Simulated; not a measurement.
# BrF₂Ga with the probe H2O: a probe moved round a molecule, part 2 of 2

A grid of calculations on BrF₂Ga (SMILES [F][Ga]([F])[Br]) with the probe H2O, to see where the energy is lowest and how it rises around there.

RKS PBE-D4/def2-SVPD. Earlier steps stand in the parts before.

### Step 7. The map

136 points were computed, 119 more follow by symmetry. Energies in kJ/mol, from molecule and probe far apart, each relaxed in its own basis (no counterpoise correction); the table lists every other line.

| y of the probe's H atom (Å) ↓, x of the probe's H atom (Å) → | −3.44 | −2.58 | −1.72 | −0.86 | 0.00 | 0.86 | 1.72 | 2.58 | 3.44 |
| --- | --- | --- | --- | --- | --- | --- | --- | --- | --- |
| 3.01 | −1.8 | −2.7 | −3.9 | −5.7 | −7.9 | −9.2 | −8.4 | −6.0 | −3.6 |
| 2.58 | −2.2 | −3.2 | −4.4 | −6.2 | −8.8 | −10.9 | −10.1 | −7.2 | −4.2 |
| 2.15 | −2.6 | −3.8 | −4.7 | −5.8 | −8.4 | −11.4 | −11.4 | −8.2 | −4.7 |
| 1.72 | −2.9 | −4.1 | −4.5 | −4.4 | −6.0 | −9.9 | −11.3 | −8.6 | −4.9 |
| 1.29 | −3.1 | −4.2 | −3.9 | −1.9 | −1.6 | −5.9 | −9.4 | −8.3 | −5.0 |
| 0.86 | −3.0 | −3.7 | −2.9 | 1.0 | 4.0 | −0.4 | −6.3 | −7.3 | −4.9 |
| 0.43 | −2.7 | −3.1 | −2.0 | 3.3 | 8.8 | 4.6 | −3.4 | −6.3 | −4.7 |
| 0.00 | −2.6 | −2.7 | −1.5 | 4.2 | 10.7 | 6.6 | −2.2 | −5.9 | −4.6 |
| −0.43 | −2.7 | −3.1 | −2.0 | 3.3 | 8.8 | 4.6 | −3.4 | −6.3 | −4.7 |
| −0.86 | −3.0 | −3.7 | −2.9 | 1.0 | 4.0 | −0.4 | −6.3 | −7.3 | −4.9 |
| −1.29 | −3.1 | −4.2 | −3.9 | −1.9 | −1.6 | −5.9 | −9.4 | −8.3 | −5.0 |
| −1.72 | −2.9 | −4.1 | −4.5 | −4.4 | −6.0 | −9.9 | −11.3 | −8.6 | −4.9 |
| −2.15 | −2.6 | −3.8 | −4.7 | −5.8 | −8.4 | −11.4 | −11.4 | −8.2 | −4.7 |
| −2.58 | −2.2 | −3.2 | −4.4 | −6.2 | −8.8 | −10.9 | −10.1 | −7.2 | −4.2 |
| −3.01 | −1.8 | −2.7 | −3.9 | −5.7 | −7.9 | −9.2 | −8.4 | −6.0 | −3.6 |

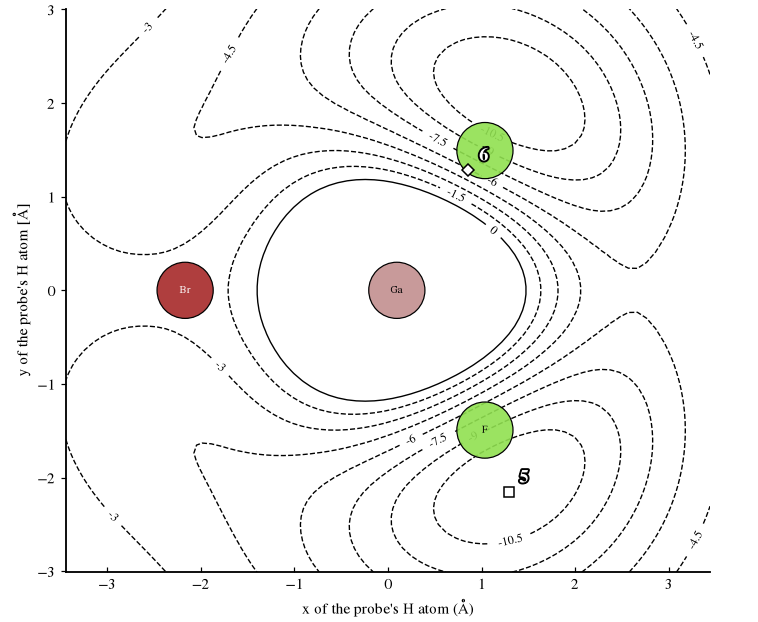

The map; numbers mark the steps of this session that print a point's run. In the figure: contour lines labelled in kJ/mol, labelled circles for the molecule's atoms, projected on the plane. Between grid points the surface is interpolated.

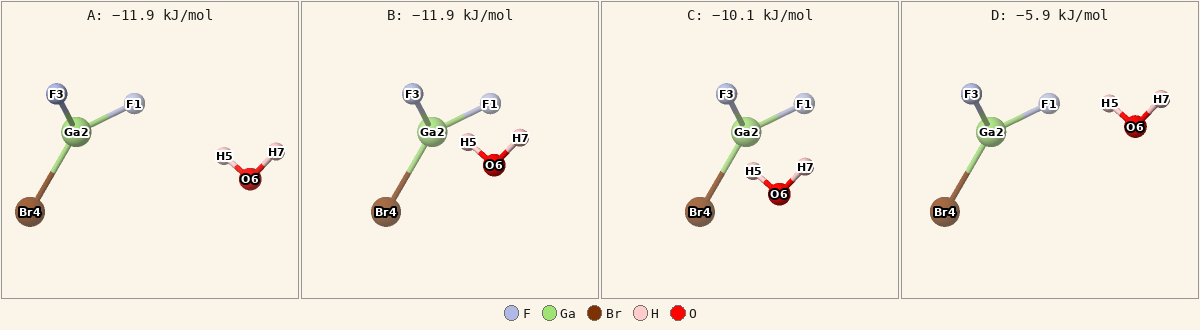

Structures on the grid, at one scale: A at (1.29 Å, −2.15 Å); B at (1.29 Å, 2.15 Å); C at (0.43 Å, 2.58 Å); D at (2.58 Å, 0.00 Å).

On the same grid, charge on the probe (e):

```csv
"y of the probe's H atom (Å) ↓, x of the probe's H atom (Å) →",−3.44,−2.58,−1.72,−0.86,0.00,0.86,1.72,2.58,3.44
3.01,−0.003,−0.003,−0.002,−0.003,−0.004,−0.004,−0.003,−0.001,0.000
2.58,−0.004,−0.002,−0.001,−0.004,−0.007,−0.009,−0.006,−0.002,0.000
2.15,−0.003,0.001,0.002,−0.003,−0.010,−0.014,−0.011,−0.004,0.000
1.72,−0.002,0.006,0.007,−0.001,−0.008,−0.014,−0.014,−0.005,0.000
1.29,0.000,0.012,0.013,0.005,0.002,−0.003,−0.011,−0.005,0.001
0.86,0.002,0.017,0.019,0.012,0.017,0.015,−0.003,−0.004,0.001
0.43,0.004,0.020,0.024,0.018,0.033,0.030,0.003,−0.004,0.001
0.00,0.004,0.021,0.026,0.021,0.040,0.036,0.004,−0.004,0.001
−0.43,0.004,0.020,0.024,0.018,0.033,0.030,0.003,−0.004,0.001
−0.86,0.002,0.017,0.019,0.012,0.017,0.015,−0.003,−0.004,0.001
−1.29,0.000,0.012,0.013,0.005,0.002,−0.003,−0.011,−0.005,0.001
−1.72,−0.002,0.006,0.007,−0.001,−0.008,−0.014,−0.014,−0.005,0.000
−2.15,−0.003,0.001,0.002,−0.003,−0.010,−0.014,−0.011,−0.004,0.000
−2.58,−0.004,−0.002,−0.001,−0.004,−0.007,−0.009,−0.006,−0.002,0.000
−3.01,−0.003,−0.003,−0.002,−0.003,−0.004,−0.004,−0.003,−0.001,0.000
```

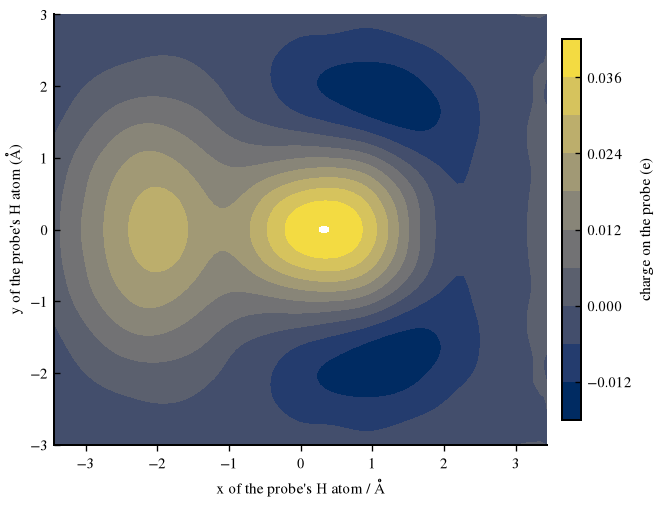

The charge on the probe over the grid. Drawn: filled contours.

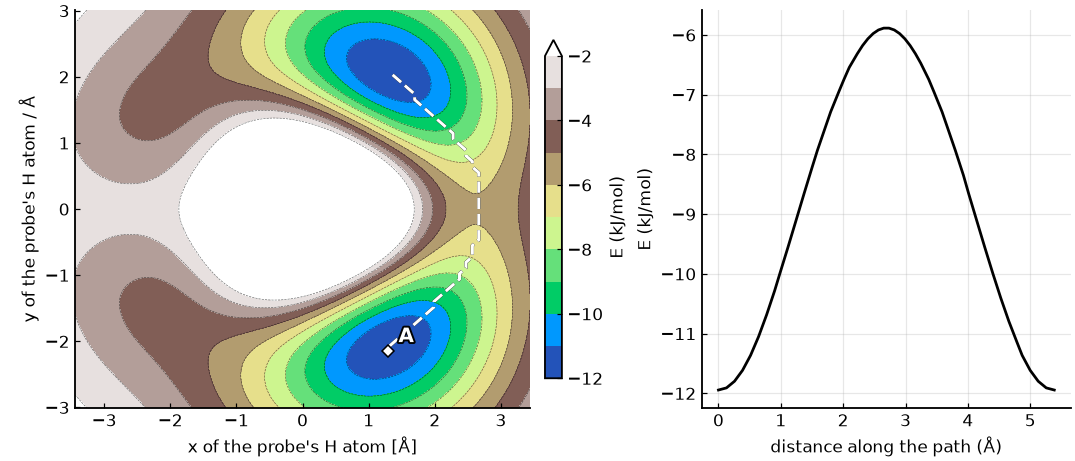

The easiest path on the interpolated surface, from A. Drawn: filled contours, a line along the lowest path, one colour for all values above the top of the scale, the energy along the path at the right.

### Step 8. Results

What follows sums up all 2 parts.

```
               quantity                                                                                 value
           lowest point                                                       (1.29 Å, −2.15 Å), −11.9 kJ/mol
 highest computed point                                        (0.00 Å, 0.00 Å), 22.6 kJ/mol above the lowest
charge on the probe (e)  −0.016 at (1.29 Å, −1.72 Å) to 0.042 at (0.43 Å, 0.00 Å); −0.014 at the lowest point
time for the whole task                                                       29 min on 1 thread, shared host
```

**Reading.** The lowest computed point is at (1.29 Å, −2.15 Å), −11.9 kJ/mol from molecule and probe far apart, each relaxed in its own basis (no counterpoise correction); the map holds 2 wells of about this depth. No other kind of well shows on this grid. The highest computed point, (0.00 Å, 0.00 Å), lies 22.6 kJ/mol above the lowest. On the interpolated surface the easiest way out of the lowest well to a well of the same energy at (1.29 Å, 2.15 Å) passes a barrier of about 6.1 kJ/mol. Near the minimum the curvatures are about 0.044 and 0.13 eV/Å² along the soft and the stiff direction. No counterpoise correction was made, so wells between separate parts tend to come out somewhat too deep.

Hardware used for the timed run behind this: one thread of Arm Neoverse N1. The machine was shared, and the program was a development build.
